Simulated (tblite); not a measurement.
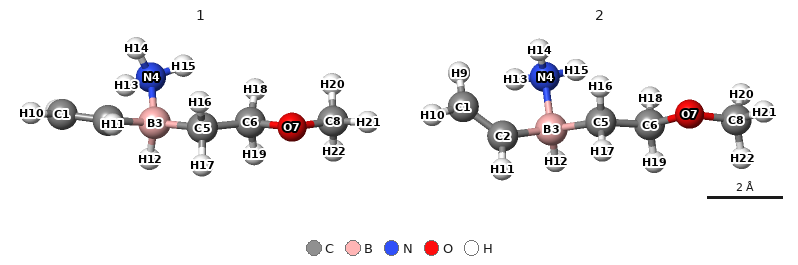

Two geometries of C5H14BNO, drawn at one scale. One is the start of a relaxation, the other its converged end. A ball-and-stick model, seen from a free direction.

All numbers below come from GFN2-xTB geometry optimisation, gas phase (tblite). 

Question: Which of the two is the end point?

Answer: Structure 2 is the relaxed one. The energy falls by 74.0 kJ/mol in 137 geometry steps. The largest move after the best rigid fit is that of H11, 1.41 Å. By element the largest moves are H 1.41 Å, C 0.49 Å, O 0.37 Å, B 0.24 Å, N 0.16 Å. Near-neighbour distances that change, for instance: B3–N4 1.523 → 1.643 Å, B3–C5 1.557 → 1.635 Å, N4–H14 1.054 → 1.015 Å, C5–C6 1.487 → 1.523 Å. Among the angles between lasting bonds that change: N4–B3–C5 116.7° → 105.5°, C6–O7–C8 105.3° → 113.5°, C1–C2–B3 122.4° → 129.0°. Groups turn about C2–B3 by about 55°, B3–C5 by about 30°, B3–N4 by about 20°.

Run time: the GFN2-xTB geometry optimisation behind this (22 atoms in its input) took 1.1 s (wall time) on one thread of Arm Neoverse V1, with a peak memory of 0.18 GiB. The host was shared, so the time is rough.
